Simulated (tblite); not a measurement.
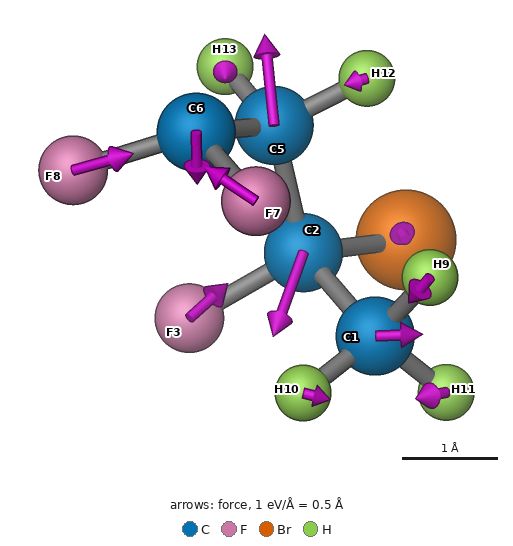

Starting geometry of C4H5BrF3 (multiplicity 2) with the computed forces as purple arrows. The picture is a ball-and-stick view, seen from a free direction.

These are results of GFN2-xTB geometry optimisation, gas phase in tblite, not measurements. 

**Is this structure relaxed? If not, where do the atoms go?**

It isn't relaxed: the largest force vector, on a C atom, is 2.13 eV/Å. The final displacements have little in common with the starting forces (cosine between the two patterns 0.29). An H atom moves most after the best rigid fit: 0.58 Å. Largest moves by element: H 0.58 Å, F 0.37 Å, Br 0.28 Å, C 0.08 Å. Near-neighbour distances that change, for instance: Br–C 1.930 → 1.999 Å, C–F 1.407 → 1.356 Å, C–C 1.500 → 1.551 Å, C–F 1.368 → 1.333 Å. Among the angles between lasting bonds that change: C–C–F 111.7° → 118.9°, H–C–H 114.4° → 108.3°, F–C–Br 111.4° → 105.6°. Among other motions, groups turn about C–C by about 35°. The energy falls by 0.511 eV in 65 geometry steps.

Run time: the GFN2-xTB geometry optimisation behind this (13 atoms in its input) took 0.32 s of wall time on one thread of Arm Neoverse V2, with a peak memory of 0.18 GiB. The host was shared with other jobs.
